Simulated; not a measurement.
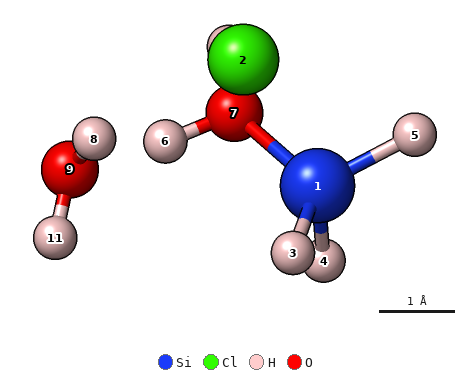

Figure 1. The input geometry (ball-and-stick view, seen on its broad side; atoms are numbered from 1 in the order of the input).

Run report: SiH7ClO2, molecular dynamics (part 1 of 5)

System: SiH7ClO2.
Method: RKS PBE0/6-31G*.

It belongs to a series of runs on one base structure; here: dynamics from the highest image of the converged band. Figures and captions count atoms from 1; the log counts them from 0 in places.

Output:
```
Engine: dft, aarch64-unknown-linux-gnu
Functional definition: PBE0
  parameter a = 0.25
  parameter kappa = 0.804
  parameter beta = 0.06672455060314922
  exchange = (1 - a)*pbe_x(kappa = kappa, mu = beta*pi^2/3) + a*exact_x
  correlation = pbe_c(beta = beta)
874 factors; integrals over basis functions are off by at most 6.9e-4 eV
mean field evaluation 1: about -24591.1334 eV, gradient 5.1e1 eV
mean field evaluation 2: about -24588.3581 eV, gradient 6.5e1 eV
mean field evaluation 4: about -24595.5664 eV, gradient 1.6e0 eV
mean field evaluation 8: about -24595.5949 eV, gradient 1.5e-1 eV
mean field -24595.59492259 eV, -903.8714419120 hartree, gradient 3.4e-5 eV, S^2 0.000000; 0 other end points of the search recorded, 0 dependent functions left out
the calculation of the forces begins
reference -24595.59494696 eV, -903.8714428077 hartree; 27, 27 occupied and 55, 55 virtual orbitals, 874 factors
md step     0: t =     0.00 fs  T =   100.0 K  F+E_penalty+E_count = -24595.59492259 eV  E_kin = 0.116334 eV  conserved = -24595.47858859 eV  (25 SCF iters)
these checks for a lower state are left out or cut short: starts, cluster_reference, orbital_swaps, neighbouring_geometries, increment
874 factors; integrals over basis functions are off by at most 6.9e-4 eV
mean field evaluation 16: about -24595.5710 eV, gradient 5.1e-1 eV
mean field -24595.59359524 eV, -903.8713931328 hartree, gradient 1.7e-5 eV, S^2 0.000000; 0 other end points of the search recorded, 0 dependent functions left out
the calculation of the forces begins
reference -24595.59361961 eV, -903.8713940285 hartree; 27, 27 occupied and 55, 55 virtual orbitals, 874 factors
md step     1: t =     0.50 fs  T =    98.9 K  F+E_penalty+E_count = -24595.59359524 eV  E_kin = 0.115030 eV  conserved = -24595.47856552 eV  (23 SCF iters)
[... from here on the SCF iterations and repeated set-up lines of each step are left out, up to the last step ...]
md step     2: t =     1.00 fs  T =    95.8 K  F+E_penalty+E_count = -24595.58998345 eV  E_kin = 0.111472 eV  conserved = -24595.47851131 eV  (23 SCF iters)
md step     3: t =     1.50 fs  T =    91.5 K  F+E_penalty+E_count = -24595.58492682 eV  E_kin = 0.106480 eV  conserved = -24595.47844693 eV  (23 SCF iters)
md step     4: t =     2.00 fs  T =    86.8 K  F+E_penalty+E_count = -24595.57942783 eV  E_kin = 0.101032 eV  conserved = -24595.47839568 eV  (23 SCF iters)
md step     5: t =     2.50 fs  T =    82.4 K  F+E_penalty+E_count = -24595.57428797 eV  E_kin = 0.095914 eV  conserved = -24595.47837428 eV  (23 SCF iters)
md step     6: t =     3.00 fs  T =    78.6 K  F+E_penalty+E_count = -24595.56984843 eV  E_kin = 0.091463 eV  conserved = -24595.47838581 eV  (23 SCF iters)
md step     7: t =     3.50 fs  T =    75.2 K  F+E_penalty+E_count = -24595.56594109 eV  E_kin = 0.087522 eV  conserved = -24595.47841909 eV  (23 SCF iters)
md step     8: t =     4.00 fs  T =    71.9 K  F+E_penalty+E_count = -24595.56206139 eV  E_kin = 0.083608 eV  conserved = -24595.47845379 eV  (23 SCF iters)
md step     9: t =     4.50 fs  T =    68.1 K  F+E_penalty+E_count = -24595.55767946 eV  E_kin = 0.079209 eV  conserved = -24595.47847056 eV  (23 SCF iters)
md step    10: t =     5.00 fs  T =    63.7 K  F+E_penalty+E_count = -24595.55254117 eV  E_kin = 0.074082 eV  conserved = -24595.47845920 eV  (23 SCF iters)
md step    11: t =     5.50 fs  T =    58.8 K  F+E_penalty+E_count = -24595.54682195 eV  E_kin = 0.068398 eV  conserved = -24595.47842406 eV  (23 SCF iters)
md step    12: t =     6.00 fs  T =    53.9 K  F+E_penalty+E_count = -24595.54106280 eV  E_kin = 0.062682 eV  conserved = -24595.47838075 eV  (23 SCF iters)
md step    13: t =     6.50 fs  T =    49.5 K  F+E_penalty+E_count = -24595.53593260 eV  E_kin = 0.057585 eV  conserved = -24595.47834744 eV  (22 SCF iters)
md step    14: t =     7.00 fs  T =    46.1 K  F+E_penalty+E_count = -24595.53194845 eV  E_kin = 0.053613 eV  conserved = -24595.47833551 eV  (23 SCF iters)
md step    15: t =     7.50 fs  T =    43.8 K  F+E_penalty+E_count = -24595.52930037 eV  E_kin = 0.050956 eV  conserved = -24595.47834448 eV  (22 SCF iters)
md step    16: t =     8.00 fs  T =    42.5 K  F+E_penalty+E_count = -24595.52785594 eV  E_kin = 0.049492 eV  conserved = -24595.47836431 eV  (22 SCF iters)
md step    17: t =     8.50 fs  T =    42.1 K  F+E_penalty+E_count = -24595.52730941 eV  E_kin = 0.048926 eV  conserved = -24595.47838313 eV  (22 SCF iters)
md step    18: t =     9.00 fs  T =    42.1 K  F+E_penalty+E_count = -24595.52736428 eV  E_kin = 0.048971 eV  conserved = -24595.47839378 eV  (23 SCF iters)
md step    19: t =     9.50 fs  T =    42.5 K  F+E_penalty+E_count = -24595.52784631 eV  E_kin = 0.049450 eV  conserved = -24595.47839639 eV  (23 SCF iters)
md step    20: t =    10.00 fs  T =    43.2 K  F+E_penalty+E_count = -24595.52870563 eV  E_kin = 0.050309 eV  conserved = -24595.47839638 eV  (23 SCF iters)
md step    21: t =    10.50 fs  T =    44.3 K  F+E_penalty+E_count = -24595.52993689 eV  E_kin = 0.051537 eV  conserved = -24595.47839995 eV  (26 SCF iters)
md step    22: t =    11.00 fs  T =    45.6 K  F+E_penalty+E_count = -24595.53148401 eV  E_kin = 0.053074 eV  conserved = -24595.47841020 eV  (23 SCF iters)
md step    23: t =    11.50 fs  T =    47.1 K  F+E_penalty+E_count = -24595.53319098 eV  E_kin = 0.054766 eV  conserved = -24595.47842530 eV  (23 SCF iters)
md step    24: t =    12.00 fs  T =    48.5 K  F+E_penalty+E_count = -24595.53482815 eV  E_kin = 0.056389 eV  conserved = -24595.47843944 eV  (23 SCF iters)
md step    25: t =    12.50 fs  T =    49.6 K  F+E_penalty+E_count = -24595.53618104 eV  E_kin = 0.057735 eV  conserved = -24595.47844573 eV  (23 SCF iters)
md step    26: t =    13.00 fs  T =    50.5 K  F+E_penalty+E_count = -24595.53715553 eV  E_kin = 0.058715 eV  conserved = -24595.47844014 eV  (23 SCF iters)
md step    27: t =    13.50 fs  T =    51.1 K  F+E_penalty+E_count = -24595.53783934 eV  E_kin = 0.059415 eV  conserved = -24595.47842445 eV  (23 SCF iters)
md step    28: t =    14.00 fs  T =    51.6 K  F+E_penalty+E_count = -24595.53847519 eV  E_kin = 0.060069 eV  conserved = -24595.47840634 eV  (23 SCF iters)
md step    29: t =    14.50 fs  T =    52.4 K  F+E_penalty+E_count = -24595.53934207 eV  E_kin = 0.060946 eV  conserved = -24595.47839652 eV  (23 SCF iters)
md step    30: t =    15.00 fs  T =    53.5 K  F+E_penalty+E_count = -24595.54059125 eV  E_kin = 0.062188 eV  conserved = -24595.47840308 eV  (23 SCF iters)
md step    31: t =    15.50 fs  T =    54.8 K  F+E_penalty+E_count = -24595.54212149 eV  E_kin = 0.063695 eV  conserved = -24595.47842648 eV  (23 SCF iters)
md step    32: t =    16.00 fs  T =    56.0 K  F+E_penalty+E_count = -24595.54357078 eV  E_kin = 0.065113 eV  conserved = -24595.47845819 eV  (23 SCF iters)
md step    33: t =    16.50 fs  T =    56.7 K  F+E_penalty+E_count = -24595.54444758 eV  E_kin = 0.065964 eV  conserved = -24595.47848396 eV  (23 SCF iters)
md step    34: t =    17.00 fs  T =    56.6 K  F+E_penalty+E_count = -24595.54434826 eV  E_kin = 0.065857 eV  conserved = -24595.47849135 eV  (23 SCF iters)
md step    35: t =    17.50 fs  T =    55.6 K  F+E_penalty+E_count = -24595.54315451 eV  E_kin = 0.064680 eV  conserved = -24595.47847498 eV  (23 SCF iters)
md step    36: t =    18.00 fs  T =    53.9 K  F+E_penalty+E_count = -24595.54111874 eV  E_kin = 0.062680 eV  conserved = -24595.47843905 eV  (23 SCF iters)
md step    37: t =    18.50 fs  T =    51.9 K  F+E_penalty+E_count = -24595.53879993 eV  E_kin = 0.060405 eV  conserved = -24595.47839540 eV  (23 SCF iters)
md step    38: t =    19.00 fs  T =    50.3 K  F+E_penalty+E_count = -24595.53687993 eV  E_kin = 0.058521 eV  conserved = -24595.47835852 eV  (23 SCF iters)
md step    39: t =    19.50 fs  T =    49.5 K  F+E_penalty+E_count = -24595.53593485 eV  E_kin = 0.057594 eV  conserved = -24595.47834084 eV  (23 SCF iters)
md step    40: t =    20.00 fs  T =    49.8 K  F+E_penalty+E_count = -24595.53624152 eV  E_kin = 0.057893 eV  conserved = -24595.47834807 eV  (23 SCF iters)
md step    41: t =    20.50 fs  T =    51.0 K  F+E_penalty+E_count = -24595.53768687 eV  E_kin = 0.059309 eV  conserved = -24595.47837744 eV  (23 SCF iters)
md step    42: t =    21.00 fs  T =    52.8 K  F+E_penalty+E_count = -24595.53981182 eV  E_kin = 0.061394 eV  conserved = -24595.47841828 eV  (23 SCF iters)
md step    43: t =    21.50 fs  T =    54.6 K  F+E_penalty+E_count = -24595.54198095 eV  E_kin = 0.063526 eV  conserved = -24595.47845515 eV  (23 SCF iters)
md step    44: t =    22.00 fs  T =    56.0 K  F+E_penalty+E_count = -24595.54362406 eV  E_kin = 0.065150 eV  conserved = -24595.47847365 eV  (25 SCF iters)
md step    45: t =    22.50 fs  T =    56.7 K  F+E_penalty+E_count = -24595.54445920 eV  E_kin = 0.065993 eV  conserved = -24595.47846659 eV  (23 SCF iters)
md step    46: t =    23.00 fs  T =    56.9 K  F+E_penalty+E_count = -24595.54460081 eV  E_kin = 0.066163 eV  conserved = -24595.47843787 eV  (23 SCF iters)
md step    47: t =    23.50 fs  T =    56.8 K  F+E_penalty+E_count = -24595.54449719 eV  E_kin = 0.066096 eV  conserved = -24595.47840098 eV  (23 SCF iters)
md step    48: t =    24.00 fs  T =    57.0 K  F+E_penalty+E_count = -24595.54472088 eV  E_kin = 0.066348 eV  conserved = -24595.47837276 eV  (23 SCF iters)
md step    49: t =    24.50 fs  T =    57.9 K  F+E_penalty+E_count = -24595.54571106 eV  E_kin = 0.067346 eV  conserved = -24595.47836478 eV  (23 SCF iters)
md step    50: t =    25.00 fs  T =    59.5 K  F+E_penalty+E_count = -24595.54759244 eV  E_kin = 0.069213 eV  conserved = -24595.47837915 eV  (23 SCF iters)
md step    51: t =    25.50 fs  T =    61.7 K  F+E_penalty+E_count = -24595.55014242 eV  E_kin = 0.071734 eV  conserved = -24595.47840892 eV  (23 SCF iters)
md step    52: t =    26.00 fs  T =    64.0 K  F+E_penalty+E_count = -24595.55289722 eV  E_kin = 0.074454 eV  conserved = -24595.47844288 eV  (23 SCF iters)
md step    53: t =    26.50 fs  T =    66.1 K  F+E_penalty+E_count = -24595.55532424 eV  E_kin = 0.076853 eV  conserved = -24595.47847097 eV  (23 SCF iters)
md step    54: t =    27.00 fs  T =    67.5 K  F+E_penalty+E_count = -24595.55697824 eV  E_kin = 0.078491 eV  conserved = -24595.47848769 eV  (23 SCF iters)
md step    55: t =    27.50 fs  T =    68.0 K  F+E_penalty+E_count = -24595.55758890 eV  E_kin = 0.079096 eV  conserved = -24595.47849247 eV  (23 SCF iters)
md step    56: t =    28.00 fs  T =    67.5 K  F+E_penalty+E_count = -24595.55707067 eV  E_kin = 0.078582 eV  conserved = -24595.47848855 eV  (23 SCF iters)
md step    57: t =    28.50 fs  T =    66.2 K  F+E_penalty+E_count = -24595.55547587 eV  E_kin = 0.076996 eV  conserved = -24595.47848013 eV  (23 SCF iters)
md step    58: t =    29.00 fs  T =    64.0 K  F+E_penalty+E_count = -24595.55293051 eV  E_kin = 0.074460 eV  conserved = -24595.47847035 eV  (23 SCF iters)
md step    59: t =    29.50 fs  T =    61.1 K  F+E_penalty+E_count = -24595.54958798 eV  E_kin = 0.071128 eV  conserved = -24595.47845968 eV  (23 SCF iters)
md step    60: t =    30.00 fs  T =    57.7 K  F+E_penalty+E_count = -24595.54562113 eV  E_kin = 0.067175 eV  conserved = -24595.47844659 eV  (24 SCF iters)
md step    61: t =    30.50 fs  T =    54.0 K  F+E_penalty+E_count = -24595.54124481 eV  E_kin = 0.062815 eV  conserved = -24595.47842947 eV  (23 SCF iters)
md step    62: t =    31.00 fs  T =    50.1 K  F+E_penalty+E_count = -24595.53673660 eV  E_kin = 0.058327 eV  conserved = -24595.47840937 eV  (23 SCF iters)
md step    63: t =    31.50 fs  T =    46.4 K  F+E_penalty+E_count = -24595.53241640 eV  E_kin = 0.054025 eV  conserved = -24595.47839114 eV  (23 SCF iters)
md step    64: t =    32.00 fs  T =    43.1 K  F+E_penalty+E_count = -24595.52856902 eV  E_kin = 0.050187 eV  conserved = -24595.47838185 eV  (23 SCF iters)
md step    65: t =    32.50 fs  T =    40.4 K  F+E_penalty+E_count = -24595.52533733 eV  E_kin = 0.046951 eV  conserved = -24595.47838621 eV  (23 SCF iters)
md step    66: t =    33.00 fs  T =    38.0 K  F+E_penalty+E_count = -24595.52265324 eV  E_kin = 0.044251 eV  conserved = -24595.47840256 eV  (26 SCF iters)
md step    67: t =    33.50 fs  T =    36.0 K  F+E_penalty+E_count = -24595.52026705 eV  E_kin = 0.041845 eV  conserved = -24595.47842218 eV  (23 SCF iters)
md step    68: t =    34.00 fs  T =    33.9 K  F+E_penalty+E_count = -24595.51788285 eV  E_kin = 0.039450 eV  conserved = -24595.47843323 eV  (23 SCF iters)
md step    69: t =    34.50 fs  T =    31.7 K  F+E_penalty+E_count = -24595.51533980 eV  E_kin = 0.036913 eV  conserved = -24595.47842718 eV  (23 SCF iters)
md step    70: t =    35.00 fs  T =    29.5 K  F+E_penalty+E_count = -24595.51274439 eV  E_kin = 0.034341 eV  conserved = -24595.47840298 eV  (23 SCF iters)
md step    71: t =    35.50 fs  T =    27.6 K  F+E_penalty+E_count = -24595.51048492 eV  E_kin = 0.032117 eV  conserved = -24595.47836785 eV  (23 SCF iters)
md step    72: t =    36.00 fs  T =    26.5 K  F+E_penalty+E_count = -24595.50911757 eV  E_kin = 0.030783 eV  conserved = -24595.47833434 eV  (23 SCF iters)
md step    73: t =    36.50 fs  T =    26.5 K  F+E_penalty+E_count = -24595.50917024 eV  E_kin = 0.030855 eV  conserved = -24595.47831527 eV  (22 SCF iters)
md step    74: t =    37.00 fs  T =    28.0 K  F+E_penalty+E_count = -24595.51094144 eV  E_kin = 0.032622 eV  conserved = -24595.47831911 eV  (23 SCF iters)
md step    75: t =    37.50 fs  T =    31.0 K  F+E_penalty+E_count = -24595.51436930 eV  E_kin = 0.036023 eV  conserved = -24595.47834664 eV  (22 SCF iters)
md step    76: t =    38.00 fs  T =    34.9 K  F+E_penalty+E_count = -24595.51902257 eV  E_kin = 0.040633 eV  conserved = -24595.47838999 eV  (22 SCF iters)
md step    77: t =    38.50 fs  T =    39.4 K  F+E_penalty+E_count = -24595.52422302 eV  E_kin = 0.045787 eV  conserved = -24595.47843573 eV  (23 SCF iters)
md step    78: t =    39.00 fs  T =    43.7 K  F+E_penalty+E_count = -24595.52925478 eV  E_kin = 0.050785 eV  conserved = -24595.47847011 eV  (23 SCF iters)
md step    79: t =    39.50 fs  T =    47.4 K  F+E_penalty+E_count = -24595.53357654 eV  E_kin = 0.055092 eV  conserved = -24595.47848503 eV  (23 SCF iters)
md step    80: t =    40.00 fs  T =    50.3 K  F+E_penalty+E_count = -24595.53694612 eV  E_kin = 0.058465 eV  conserved = -24595.47848139 eV  (23 SCF iters)
md step    81: t =    40.50 fs  T =    52.4 K  F+E_penalty+E_count = -24595.53940887 eV  E_kin = 0.060942 eV  conserved = -24595.47846733 eV  (23 SCF iters)
md step    82: t =    41.00 fs  T =    53.9 K  F+E_penalty+E_count = -24595.54117375 eV  E_kin = 0.062721 eV  conserved = -24595.47845297 eV  (23 SCF iters)
md step    83: t =    41.50 fs  T =    55.0 K  F+E_penalty+E_count = -24595.54246165 eV  E_kin = 0.064018 eV  conserved = -24595.47844387 eV  (23 SCF iters)
md step    84: t =    42.00 fs  T =    55.9 K  F+E_penalty+E_count = -24595.54342048 eV  E_kin = 0.064982 eV  conserved = -24595.47843848 eV  (23 SCF iters)
md step    85: t =    42.50 fs  T =    56.5 K  F+E_penalty+E_count = -24595.54414568 eV  E_kin = 0.065715 eV  conserved = -24595.47843105 eV  (23 SCF iters)
md step    86: t =    43.00 fs  T =    57.0 K  F+E_penalty+E_count = -24595.54476370 eV  E_kin = 0.066346 eV  conserved = -24595.47841754 eV  (23 SCF iters)
md step    87: t =    43.50 fs  T =    57.7 K  F+E_penalty+E_count = -24595.54548827 eV  E_kin = 0.067088 eV  conserved = -24595.47840051 eV  (23 SCF iters)
md step    88: t =    44.00 fs  T =    58.6 K  F+E_penalty+E_count = -24595.54657900 eV  E_kin = 0.068190 eV  conserved = -24595.47838893 eV  (23 SCF iters)
md step    89: t =    44.50 fs  T =    60.0 K  F+E_penalty+E_count = -24595.54820558 eV  E_kin = 0.069812 eV  conserved = -24595.47839309 eV  (26 SCF iters)
md step    90: t =    45.00 fs  T =    61.8 K  F+E_penalty+E_count = -24595.55029373 eV  E_kin = 0.071876 eV  conserved = -24595.47841777 eV  (23 SCF iters)
md step    91: t =    45.50 fs  T =    63.6 K  F+E_penalty+E_count = -24595.55245520 eV  E_kin = 0.073997 eV  conserved = -24595.47845807 eV  (23 SCF iters)
md step    92: t =    46.00 fs  T =    65.0 K  F+E_penalty+E_count = -24595.55406816 eV  E_kin = 0.075569 eV  conserved = -24595.47849942 eV  (23 SCF iters)
md step    93: t =    46.50 fs  T =    65.3 K  F+E_penalty+E_count = -24595.55450278 eV  E_kin = 0.075979 eV  conserved = -24595.47852349 eV  (23 SCF iters)
md step    94: t =    47.00 fs  T =    64.4 K  F+E_penalty+E_count = -24595.55340703 eV  E_kin = 0.074892 eV  conserved = -24595.47851548 eV  (23 SCF iters)
md step    95: t =    47.50 fs  T =    62.3 K  F+E_penalty+E_count = -24595.55092861 eV  E_kin = 0.072456 eV  conserved = -24595.47847275 eV  (23 SCF iters)
md step    96: t =    48.00 fs  T =    59.6 K  F+E_penalty+E_count = -24595.54774960 eV  E_kin = 0.069341 eV  conserved = -24595.47840849 eV  (23 SCF iters)
md step    97: t =    48.50 fs  T =    57.2 K  F+E_penalty+E_count = -24595.54487914 eV  E_kin = 0.066531 eV  conserved = -24595.47834771 eV  (23 SCF iters)
md step    98: t =    49.00 fs  T =    55.8 K  F+E_penalty+E_count = -24595.54326287 eV  E_kin = 0.064946 eV  conserved = -24595.47831718 eV  (23 SCF iters)
md step    99: t =    49.50 fs  T =    55.9 K  F+E_penalty+E_count = -24595.54337401 eV  E_kin = 0.065043 eV  conserved = -24595.47833125 eV  (23 SCF iters)
md step   100: t =    50.00 fs  T =    57.3 K  F+E_penalty+E_count = -24595.54499383 eV  E_kin = 0.066610 eV  conserved = -24595.47838408 eV  (23 SCF iters)
md step   101: t =    50.50 fs  T =    59.2 K  F+E_penalty+E_count = -24595.54730386 eV  E_kin = 0.068852 eV  conserved = -24595.47845147 eV  (23 SCF iters)
md step   102: t =    51.00 fs  T =    60.8 K  F+E_penalty+E_count = -24595.54925442 eV  E_kin = 0.070751 eV  conserved = -24595.47850368 eV  (23 SCF iters)
md step   103: t =    51.50 fs  T =    61.5 K  F+E_penalty+E_count = -24595.55002290 eV  E_kin = 0.071503 eV  conserved = -24595.47851969 eV  (23 SCF iters)
md step   104: t =    52.00 fs  T =    60.9 K  F+E_penalty+E_count = -24595.54934224 eV  E_kin = 0.070846 eV  conserved = -24595.47849603 eV  (23 SCF iters)
md step   105: t =    52.50 fs  T =    59.4 K  F+E_penalty+E_count = -24595.54756156 eV  E_kin = 0.069116 eV  conserved = -24595.47844606 eV  (23 SCF iters)
md step   106: t =    53.00 fs  T =    57.6 K  F+E_penalty+E_count = -24595.54544488 eV  E_kin = 0.067053 eV  conserved = -24595.47839205 eV  (23 SCF iters)
md step   107: t =    53.50 fs  T =    56.3 K  F+E_penalty+E_count = -24595.54382864 eV  E_kin = 0.065474 eV  conserved = -24595.47835458 eV  (23 SCF iters)
md step   108: t =    54.00 fs  T =    55.8 K  F+E_penalty+E_count = -24595.54330010 eV  E_kin = 0.064955 eV  conserved = -24595.47834474 eV  (23 SCF iters)
md step   109: t =    54.50 fs  T =    56.4 K  F+E_penalty+E_count = -24595.54401870 eV  E_kin = 0.065657 eV  conserved = -24595.47836191 eV  (23 SCF iters)
md step   110: t =    55.00 fs  T =    57.9 K  F+E_penalty+E_count = -24595.54572066 eV  E_kin = 0.067324 eV  conserved = -24595.47839630 eV  (23 SCF iters)
md step   111: t =    55.50 fs  T =    59.7 K  F+E_penalty+E_count = -24595.54786899 eV  E_kin = 0.069435 eV  conserved = -24595.47843427 eV  (23 SCF iters)
md step   112: t =    56.00 fs  T =    61.4 K  F+E_penalty+E_count = -24595.54986681 eV  E_kin = 0.071403 eV  conserved = -24595.47846377 eV  (25 SCF iters)
md step   113: t =    56.50 fs  T =    62.6 K  F+E_penalty+E_count = -24595.55124761 eV  E_kin = 0.072769 eV  conserved = -24595.47847816 eV  (23 SCF iters)
md step   114: t =    57.00 fs  T =    63.0 K  F+E_penalty+E_count = -24595.55178138 eV  E_kin = 0.073304 eV  conserved = -24595.47847725 eV  (23 SCF iters)
md step   115: t =    57.50 fs  T =    62.8 K  F+E_penalty+E_count = -24595.55147678 eV  E_kin = 0.073010 eV  conserved = -24595.47846655 eV  (23 SCF iters)
md step   116: t =    58.00 fs  T =    61.9 K  F+E_penalty+E_count = -24595.55049967 eV  E_kin = 0.072047 eV  conserved = -24595.47845278 eV  (23 SCF iters)
md step   117: t =    58.50 fs  T =    60.7 K  F+E_penalty+E_count = -24595.54906616 eV  E_kin = 0.070625 eV  conserved = -24595.47844082 eV  (23 SCF iters)
md step   118: t =    59.00 fs  T =    59.3 K  F+E_penalty+E_count = -24595.54736519 eV  E_kin = 0.068933 eV  conserved = -24595.47843174 eV  (23 SCF iters)
md step   119: t =    59.50 fs  T =    57.7 K  F+E_penalty+E_count = -24595.54554058 eV  E_kin = 0.067117 eV  conserved = -24595.47842366 eV  (23 SCF iters)
```

Time and hardware: the PBE0/6-31G* dynamics run behind this (11 atoms in its input) needed 7.8 min of wall time on 2 threads of Arm Neoverse V1, with a peak memory of 0.17 GiB. The command was `dft run input.yaml --threads 2 --pin off --max-ram 3072MiB --backend cpu --events-out ev --progress --plain --runs-dir out`. The host was shared, and the program was a development build.
